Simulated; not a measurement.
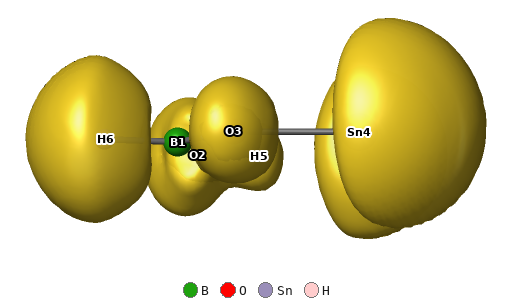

Figure. BH₃O₂Sn (SMILES OB[O][SnH]). Isosurface of the ELF at 0.75 (yellow), seen from one side. Only the valence region is drawn (cores and ρ < 0.01 e/Å³ removed).

Geometry: PBE-D3(BJ)/def2-SVP; core potentials replace the inner electrons of Sn.

These are results of isolated molecule in a Gaussian basis; Kohn-Sham density functional theory, functional PBE0, not measurements.

| atom | x (Å) | y (Å) | z (Å) |
| --- | --- | --- | --- |
| B | 0.3165 | -0.9501 | -1.5249 |
| O | 0.4429 | -2.2624 | -1.1770 |
| O | -0.8560 | -0.2206 | -1.4378 |
| Sn | -2.7062 | -0.8022 | -0.7990 |
| H | -0.4162 | -2.6248 | -0.8537 |
| H | 1.3144 | -0.3865 | -1.9420 |
| H | -2.1664 | -2.5275 | -0.4376 |

### Describe the localisation domains.

At this value the surface marks out two regions around hydrogen nuclei, one region on O in which the atom's valence shell and bonds are merged, one lobe on Sn, pointing away from the bonds (lone pairs) and one joined region spread over several atoms (H, O), in which their bonds and any lone pairs are merged.

Values along some short contacts:
B–O (1.36 Å): the ELF peaks at about 0.90 between the atoms; a short, strongly polar bond. Sn–O (2.04 Å): the ELF peaks at about 0.85 in the valence shell of O, 0.6 Å from its nucleus, and drops to about 0.15 between the two atoms.

Timing: the run behind this (7 atoms in its input) needed 5.1 s of wall time on 2 threads of Arm Neoverse V2. Launch command: `dft run input.yaml --threads 2 --pin off --max-ram 4350MiB --events-out events.jsonl --progress --plain --runs-dir runs`. The host was shared, so the time is rough. The program was a development build.
